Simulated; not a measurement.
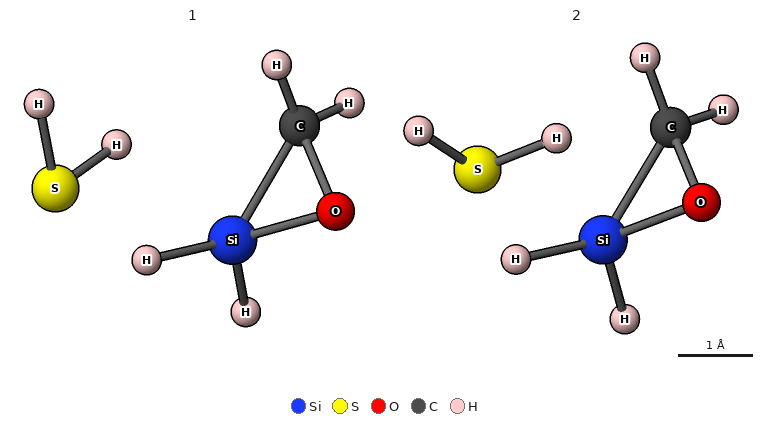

Two geometries of CH6OSSi (started from a transition state, displaced along its imaginary mode), drawn at one scale. One is the start of a relaxation, the other its converged end. A ball-and-stick model, seen at a tilt.

Computed with RKS PBE0-D4/def2-TZVP. Settings: force threshold 0.005 eV/Å; at most 200 steps.

Question: Which one is relaxed?

Answer: Structure 1 is the relaxed one. After 24 accepted moves (30 points after the start) the energy has fallen by 15.3 kcal/mol. The largest force component goes from 2.9 to 0.0011 eV/Å. The line search rejected the trial steps at points 9, 10, 19, 21, 27, 29 of the run, counted from 0. The forces were under the threshold at step 25 (counted from 0), but the run went on from there. The largest move after the best rigid fit is that of an H atom, 1.57 Å. By element the largest moves are H 1.57 Å, S 0.58 Å, C 0.33 Å, O 0.29 Å, Si 0.24 Å. Near-neighbour distances that change, for instance: H–Si 1.963 → 3.447 Å, S–Si 2.682 → 3.150 Å, H–S 1.298 → 1.342 Å, C–O 1.440 → 1.471 Å. Bond angles that change, for instance: H–C–H 108.6° → 113.1°, C–Si–H 125.3° → 122.4°, O–C–H 115.7° → 113.0°. Cost: 59 s on 4 threads of Arm Neoverse V2 (shared host).
